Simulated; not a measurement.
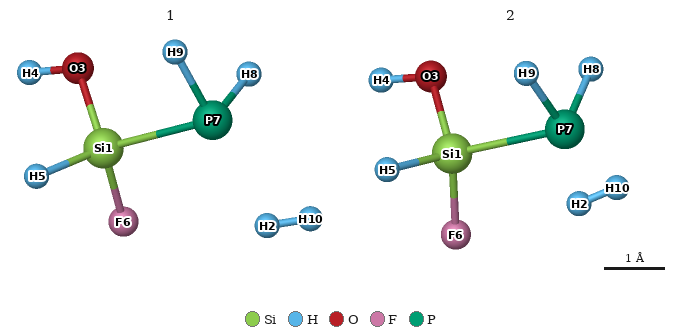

Two geometries of SiPH6OF, drawn at one scale. One is the start of a relaxation, the other its converged end. The picture is a ball-and-stick view, seen from a free direction.

All numbers below come from an electronic-structure code, RKS r2SCAN-D4/6-31G*. (no spin polarisation; force threshold 0.03 eV/Å; at most 50 steps)

### Which one is relaxed?

Structure 1 is the relaxed one. The run was meant to prepare an end point of a later path (reaction) calculation, from a guessed geometry; whether the relaxed structure still is that end point isn't judged here. After 10 accepted moves (11 points after the start) the energy has fallen by 0.208 eV. The largest force component goes from 1.1 to 0.026 eV/Å. The line search rejected the trial step at point 4 of the run, counted from 0. The largest move after the best rigid fit is that of H10, 0.97 Å. Largest moves by element: H 0.97 Å, P 0.37 Å, O 0.34 Å, F 0.25 Å, Si 0.20 Å. Among the contacts that change: Si1–P7 2.200 → 2.240 Å, H2–H10 0.707 → 0.743 Å. Bond angles that change, for instance: F6–Si1–P7 112.7° → 109.2°, H5–Si1–F6 104.1° → 106.1°. Among other motions, groups turn about Si1–P7 by about 20°. The run took 35 s on 2 threads of Arm Neoverse V2, with other jobs on the host, peak memory 0.16 GiB.
